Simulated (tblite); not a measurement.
C4H7NSi: geometry relaxation (part 1 of 2)

C4H7NSi, computed with GFN2-xTB geometry optimisation, gas phase (tblite 0.8.0).

It belongs to a series of runs on one base structure; here: constitutional isomer.

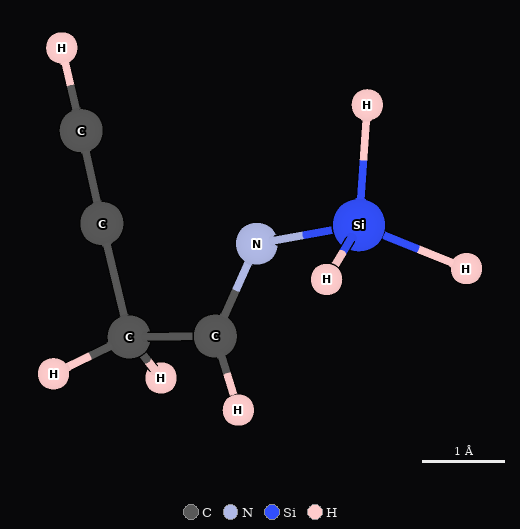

Fig. 1: The input geometry (ball-and-stick view, seen at a tilt).

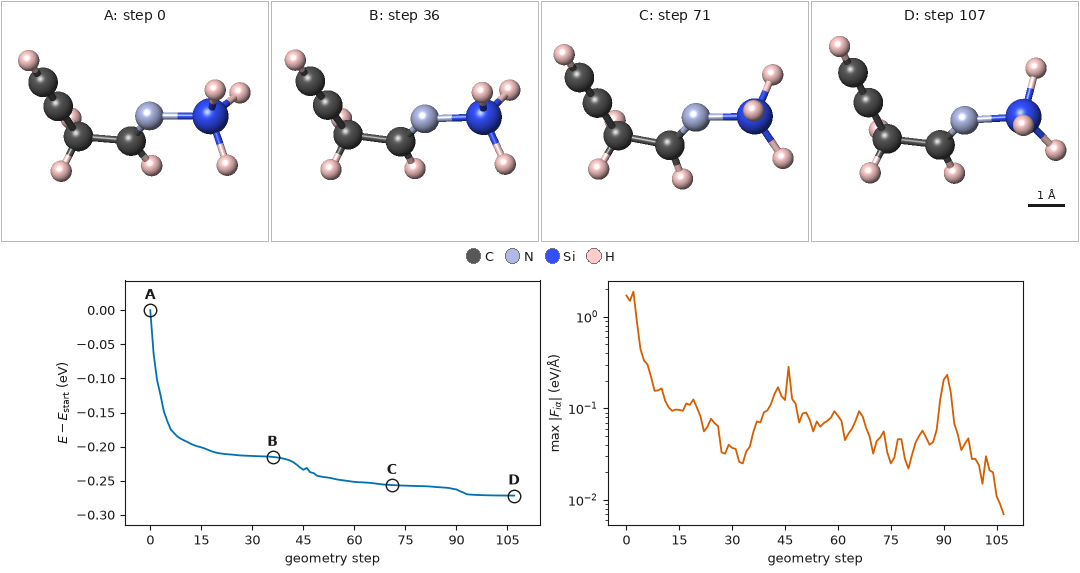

Fig. 2: Frames of the relaxation (ball-and-stick view, seen at a tilt) above the curves, on which the letters mark them (steps are counted from 0).

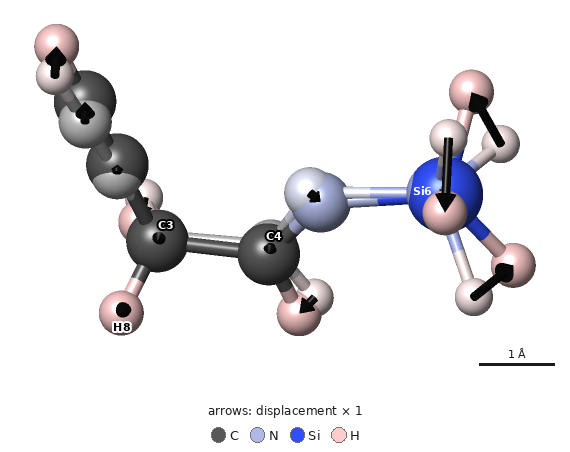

Fig. 3: Start (faint) and end (solid) with the displacements as black arrows, at true length (ball-and-stick view, seen at a tilt). The two geometries are laid on each other by the best rigid fit. After 107 geometry steps the energy has fallen by 0.272 eV. The largest force component goes from 1.7 to 0.007 eV/Å. H13 moves most after the best rigid fit: 1.05 Å. By element the largest moves are H 1.05 Å, C 0.34 Å, N 0.20 Å, Si 0.09 Å. Distances before and after: N5–Si6 1.760 → 1.714 Å, C2–C3 1.484 → 1.448 Å, Si6–H11 1.490 → 1.460 Å, C1–H7 1.079 → 1.049 Å. Among the angles that change: C4–N5–Si6 123.3° → 136.2°, N5–Si6–H12 113.6° → 103.2°, C3–C4–H10 121.4° → 113.3°. (Atoms are counted from 1 in the order of the input.)

These pictures come from the run below.

### The input
```
{"job": {"kind": "relax", "xc": "GFN2-xTB", "basis": "xTB"}, "charge": 0, "multiplicity": 1}
C     -2.147700     1.747900     0.551800
C     -1.904700     0.620300     0.223800
C     -1.553100    -0.769700    -0.160300
C     -0.064300    -0.930200    -0.212500
N      0.621400     0.128600    -0.056800
Si     2.381000     0.153100    -0.083200
H     -2.390900     2.759800     0.836000
H     -1.988800    -1.427300     0.601300
H     -1.976400    -0.933200    -1.165500
H      0.394800    -1.905000    -0.338000
H      2.765300     1.507700     0.404800
H      2.954800    -0.061900    -1.424500
H      2.904400    -0.889600     0.805400
```

The first line tells a small driver script what to run in tblite; the rest is the geometry in Å.

Run as:
```bash
OMP_NUM_THREADS=1 python <driver script> task.json out
```

### Output
```
step      E/eV     max force
  0    -454.28135    1.779
  1    -454.34598    1.577
  2    -454.38386    1.986
  3    -454.40542    1.135
  4    -454.42994    0.442
  5    -454.44380    0.373
  6    -454.45597    0.327
  7    -454.46157    0.241
  8    -454.46658    0.159
  9    -454.46986    0.189
 10    -454.47242    0.170
 11    -454.47475    0.162
 12    -454.47735    0.134
 13    -454.47955    0.103
 14    -454.48111    0.103
 15    -454.48240    0.098
 16    -454.48404    0.112
 17    -454.48611    0.140
 18    -454.48814    0.136
 19    -454.48970    0.127
 20    -454.49082    0.126
 21    -454.49162    0.099
 22    -454.49220    0.056
 23    -454.49264    0.064
 24    -454.49305    0.077
 25    -454.49355    0.075
 26    -454.49407    0.069
 27    -454.49443    0.044
 28    -454.49465    0.040
 29    -454.49483    0.048
 30    -454.49505    0.042
 31    -454.49528    0.036
 32    -454.49547    0.035
 33    -454.49563    0.034
 34    -454.49580    0.043
 35    -454.49605    0.047
 36    -454.49644    0.063
 37    -454.49701    0.075
 38    -454.49779    0.076
 39    -454.49877    0.094
 40    -454.49999    0.097
 41    -454.50164    0.120
 42    -454.50405    0.144
 43    -454.50761    0.175
 44    -454.51187    0.164
 45    -454.51530    0.149
 46    -454.51260    0.313
 47    -454.51884    0.136
 48    -454.52014    0.117
 49    -454.52399    0.071
 50    -454.52500    0.089
 51    -454.52598    0.093
 52    -454.52655    0.082
 53    -454.52729    0.070
 54    -454.52847    0.083
 55    -454.52956    0.065
 56    -454.53033    0.073
 57    -454.53096    0.076
 58    -454.53162    0.085
 59    -454.53238    0.095
 60    -454.53302    0.085
 61    -454.53341    0.075
 62    -454.53367    0.046
 63    -454.53392    0.054
 64    -454.53425    0.061
 65    -454.53469    0.075
 66    -454.53527    0.095
 67    -454.53596    0.084
 68    -454.53662    0.066
 69    -454.53708    0.059
 70    -454.53737    0.043
 71    -454.53763    0.058
 72    -454.53792    0.057
 73    -454.53820    0.056
 74    -454.53840    0.042
 75    -454.53854    0.030
 76    -454.53869    0.033
 77    -454.53885    0.048
 78    -454.53904    0.052
 79    -454.53919    0.039
 80    -454.53932    0.030
 81    -454.53948    0.040
 82    -454.53972    0.051
 83    -454.54010    0.070
 84    -454.54055    0.069
 85    -454.54093    0.049
 86    -454.54124    0.045
 87    -454.54157    0.051
 88    -454.54214    0.080
 89    -454.54333    0.140
 90    -454.54410    0.242
 91    -454.54663    0.232
 92    -454.54854    0.150
 93    -454.55106    0.075
 94    -454.55167    0.055
 95    -454.55191    0.043
 96    -454.55220    0.052
 97    -454.55238    0.050
 98    -454.55254    0.032
 99    -454.55267    0.030
100    -454.55279    0.027
101    -454.55287    0.017
102    -454.55295    0.030
103    -454.55300    0.022
104    -454.55304    0.021
105    -454.55306    0.012
106    -454.55307    0.010
107    -454.55308    0.007
```

### Trajectory as extended XYZ (Å, eV, eV/Å), 17 of the 108 frames kept, from step=0 to step=107
```
13
Properties=species:S:1:pos:R:3:forces:R:3 step=0 energy=-454.28135
C    -2.1477    1.7479    0.5518   -0.1910   0.4900   0.1220
C    -1.9047    0.6203    0.2238    0.1900  -0.3450  -0.0880
C    -1.5531   -0.7697   -0.1603   -0.3680   0.8990   0.1430
C    -0.0643   -0.9302   -0.2125    0.2550   1.7070   0.4300
N     0.6214    0.1286   -0.0568    0.8040  -1.0340  -0.3660
Si    2.3810    0.1531   -0.0832   -0.1790   0.6630   0.1850
H    -2.3909    2.7598    0.8360    0.2290  -0.9980  -0.2770
H    -1.9888   -1.4273    0.6013   -0.0140  -0.1780  -0.3660
H    -1.9764   -0.9332   -1.1655    0.0130  -0.3030   0.3670
H     0.3948   -1.9050   -0.3380   -0.3150  -0.3700  -0.1130
H     2.7653    1.5077    0.4048   -0.2490  -0.5020  -0.1550
H     2.9548   -0.0619   -1.4245   -0.2060  -0.0150   0.1340
H     2.9044   -0.8896    0.8054    0.0300  -0.0130  -0.0180
13
Properties=species:S:1:pos:R:3:forces:R:3 step=7 energy=-454.46157
C    -2.1582    1.7423    0.5479   -0.0780   0.2200   0.0610
C    -1.9126    0.6202    0.2243   -0.0630  -0.0980  -0.0240
C    -1.5487   -0.7284   -0.1481   -0.1130   0.0690   0.0040
C    -0.0599   -0.8757   -0.1931   -0.0490  -0.0650  -0.0810
N     0.7029    0.1076   -0.0879    0.0370   0.0470   0.0060
Si    2.4255    0.1667   -0.0719   -0.0360   0.0560   0.0160
H    -2.3838    2.7266    0.8272   -0.0270   0.0330   0.0070
H    -1.9831   -1.4425    0.5565    0.0730  -0.0590   0.1040
H    -1.9718   -0.9673   -1.1283    0.0580  -0.0090  -0.1190
H     0.2931   -1.9041   -0.3407   -0.0520  -0.1380   0.0180
H     2.7407    1.5027    0.4094   -0.0140   0.0340   0.0460
H     2.9301   -0.0613   -1.4184    0.0730  -0.0060  -0.1440
H     2.9215   -0.8864    0.8053    0.1910  -0.0860   0.1060
13
Properties=species:S:1:pos:R:3:forces:R:3 step=13 energy=-454.47955
C    -2.1777    1.7573    0.5508   -0.0340   0.0220   0.0030
C    -1.9483    0.6297    0.2260    0.0500  -0.0540  -0.0430
C    -1.5637   -0.7151   -0.1505    0.0900  -0.0150  -0.0120
C    -0.0713   -0.8793   -0.2029    0.0260  -0.0290   0.0400
N     0.7181    0.0817   -0.0976    0.0940   0.0340   0.0080
Si    2.4433    0.1573   -0.0713   -0.0650  -0.0170   0.0070
H    -2.3981    2.7436    0.8315   -0.0370  -0.0150  -0.0020
H    -1.9555   -1.4456    0.5665   -0.0780   0.0510  -0.0320
H    -1.9571   -0.9693   -1.1423   -0.0790   0.0340   0.0560
H     0.2493   -1.9252   -0.3342   -0.0410  -0.0140  -0.0030
H     2.7281    1.5013    0.4238   -0.0240  -0.0560  -0.0040
H     2.9421   -0.0550   -1.4316    0.0270   0.0180   0.0210
H     2.9865   -0.8810    0.8141    0.0700   0.0400  -0.0390
13
Properties=species:S:1:pos:R:3:forces:R:3 step=20 energy=-454.49082
C    -2.2095    1.7613    0.5473    0.0070   0.0230  -0.0010
C    -1.9384    0.6456    0.2147    0.0380   0.0030   0.0230
C    -1.5623   -0.7024   -0.1526    0.0040  -0.0120  -0.0050
C    -0.0724   -0.8983   -0.1998   -0.0250  -0.0090   0.0080
N     0.7354    0.0483   -0.0952    0.0730  -0.1020  -0.0090
Si    2.4587    0.1396   -0.0736    0.0050   0.0090   0.0120
H    -2.4414    2.7430    0.8310   -0.0440   0.0240  -0.0030
H    -1.9786   -1.4161    0.5671   -0.0190   0.0070   0.0060
H    -1.9826   -0.9484   -1.1345    0.0330  -0.0150  -0.0160
H     0.2173   -1.9553   -0.3257    0.0080   0.0470   0.0090
H     2.7058    1.4809    0.4396   -0.0090   0.0320   0.0070
H     2.9732   -0.0371   -1.4337   -0.0330   0.0080   0.0150
H     3.0906   -0.8605    0.7978   -0.0380  -0.0140  -0.0470
13
Properties=species:S:1:pos:R:3:forces:R:3 step=27 energy=-454.49443
C    -2.2169    1.7708    0.5441    0.0000  -0.0260  -0.0100
C    -1.9250    0.6575    0.2179    0.0170   0.0160  -0.0150
C    -1.5567   -0.6948   -0.1502   -0.0170   0.0080   0.0160
C    -0.0694   -0.9161   -0.1930   -0.0250   0.0120   0.0010
N     0.7533    0.0165   -0.0935   -0.0320   0.0010   0.0180
Si    2.4695    0.1408   -0.0710    0.0080  -0.0240  -0.0140
H    -2.4763    2.7475    0.8268    0.0040  -0.0250  -0.0160
H    -1.9936   -1.3990    0.5675    0.0190  -0.0050   0.0010
H    -1.9733   -0.9409   -1.1350    0.0330   0.0270   0.0100
H     0.2058   -1.9757   -0.3205   -0.0030   0.0070   0.0190
H     2.6927    1.4851    0.4488    0.0010  -0.0030   0.0120
H     2.9707   -0.0228   -1.4356   -0.0050   0.0270  -0.0250
H     3.1147   -0.8684    0.7759   -0.0010  -0.0130   0.0040
13
Properties=species:S:1:pos:R:3:forces:R:3 step=33 energy=-454.49563
C    -2.2209    1.7710    0.5401   -0.0060   0.0030  -0.0050
C    -1.9156    0.6617    0.2147   -0.0210   0.0030   0.0240
C    -1.5529   -0.6923   -0.1458   -0.0120   0.0020  -0.0080
C    -0.0693   -0.9208   -0.1846    0.0120   0.0040   0.0070
N     0.7557    0.0091   -0.0863   -0.0080   0.0190  -0.0020
Si    2.4707    0.1361   -0.0738    0.0210   0.0000  -0.0020
H    -2.4889    2.7456    0.8185    0.0060   0.0150  -0.0080
H    -1.9947   -1.3954    0.5692   -0.0110  -0.0010  -0.0120
H    -1.9589   -0.9294   -1.1358   -0.0140  -0.0220  -0.0100
H     0.1992   -1.9815   -0.3102    0.0250  -0.0150   0.0170
H     2.6879    1.4782    0.4557    0.0120  -0.0100   0.0160
H     2.9637   -0.0042   -1.4447   -0.0110   0.0110  -0.0030
H     3.1196   -0.8777    0.7653    0.0080  -0.0090  -0.0150
```

The GFN2-xTB geometry optimisation behind this (13 atoms in its input) took 0.92 s of wall time on one thread of Arm Neoverse N1, with a peak memory of 0.18 GiB. The host was shared with other jobs, which can slow a run.
